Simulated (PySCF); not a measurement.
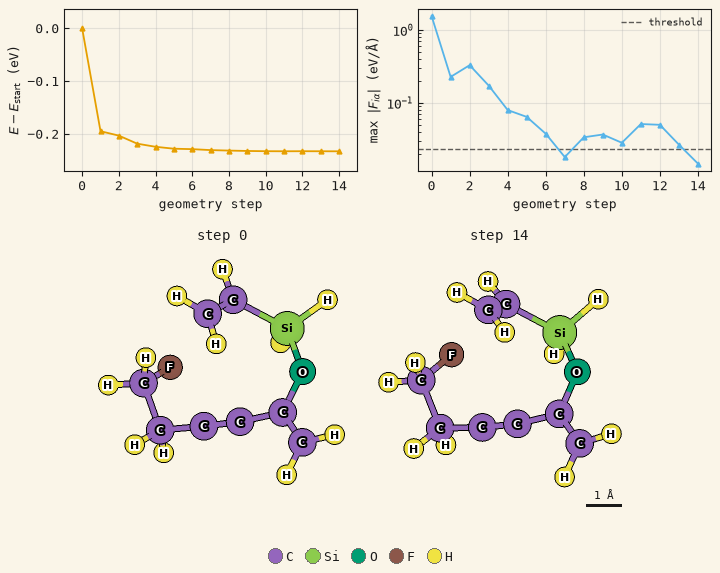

First and last geometry of a relaxation of C₈H₁₁FOSi, with the history of the run. Style: ball-and-stick. Shown at a tilt.

The start comes from GFN2-xTB.

All numbers below come from PySCF, PBE0-D3(BJ)/def2-SVP geometry optimisation, gas phase. 

**Did the run converge, and what did it change?**

It converged. Over 14 geometry steps the energy falls by 0.233 eV. Largest force component: 1.6 eV/Å at the start, 0.015 eV/Å at the end. The forces were under the threshold at step 7 (counted from 0), but the run went on from there. An H atom moves most after the best rigid fit: 0.56 Å. Largest moves by element: H 0.56 Å, F 0.54 Å, C 0.20 Å, Si 0.19 Å, O 0.14 Å. Among the contacts that change: O–Si 1.631 → 1.692 Å, H–Si 1.464 → 1.490 Å, C–Si 1.887 → 1.864 Å, C–H 1.075 → 1.091 Å. Among the angles between lasting bonds that change: O–Si–H 97.9° → 103.1°, Si–O–C 132.4° → 127.3°, H–Si–H 114.3° → 109.4°.

```csv
step,"E − E(0), eV","largest force component, eV/Å"
0,0.0000,1.5562
1,-0.1947,0.2286
2,-0.2030,0.3308
3,-0.2183,0.1738
4,-0.2242,0.0803
5,-0.2278,0.0647
6,-0.2287,0.0380
7,-0.2305,0.0182
8,-0.2314,0.0340
9,-0.2321,0.0371
10,-0.2325,0.0286
11,-0.2327,0.0516
12,-0.2326,0.0504
13,-0.2327,0.0269
14,-0.2327,0.0148
```

Run time: the PBE0-D3(BJ)/def2-SVP geometry optimisation behind this (22 atoms in its input) needed 8.5 min of wall time on one thread (processor not recorded).
